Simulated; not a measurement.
Consider NiO2 (1T sheet).

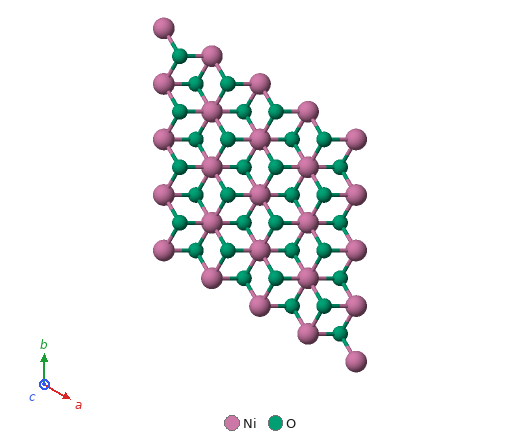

The structure (nickel pink, oxygen teal). 4×4×1 cells are drawn. Some periodic images of atoms are drawn too.

The cell holds 3 atoms: 1 Ni and 2 O. Its edges and angles: a = 2.784 Å, b = 2.784 Å, c = 28.628 Å, α = 90.0°, β = 90.0°, γ = 120.0°. Vacuum lies along c.

```
Ni O
1.0
     0.00000    1.96826    1.96826
     1.96826   -1.96826    0.00000
    16.52840   16.52840  -16.52840
Ni O
1 2
Cartesian
  5.3157 5.3157 -5.3157
  7.1666 5.1984 -5.1984
  5.4330 5.4330 -3.4647
```

The structure was relaxed with PBEsol. The structure was generated from a model, not taken from a measurement. The runs that relaxed it are not among those shown. The program's search for lower electronic states was switched off, so nothing shows that the state found is the lowest. PAW set soft_2, made with PBE.

A constrained-RPA run (non-magnetic PBEsol; Ni eg, bands c1 to c2, 6×6×1 mesh, medium accuracy) builds 2 functions on bands 1.2 eV wide, with 0.0 electrons in the window. The bare on-site interaction is 13.4 eV and the bare J 0.70 eV.

Question: What U and J survive the screening?

On the Ni eg shell, U = 2.54 eV (19 % of the bare value), U′ = 1.91 eV, J = 0.32 eV.

The parent state is non-magnetic and the interaction static (zero frequency); U depends on the window and the orbitals, so it belongs to this model alone.

Cost of the run (SCF and constrained RPA, PBEsol, NiO2, 3 atoms, k-mesh 12×12×1, cutoff 420 eV, screening k-mesh 6×6×1): 41 s of wall time on 4 threads of Arm Neoverse V2, shared host.

[Paths, hosts, dates, memory and timing lines, banners, echoed tables and standing remarks are left out of the program output.]

[Logs are printed without paths, hosts, clocks, repeated set-up lines and the standing remarks that a program may print on its own settings, such as how far it seeks lower states.]

[Runs of the session that timed out or met a known fault of the program may be left out.]

[Hosts, paths, dates, database ids (printed as entryN), source tags and the programs' standing remarks are cut or masked in the printed files.]
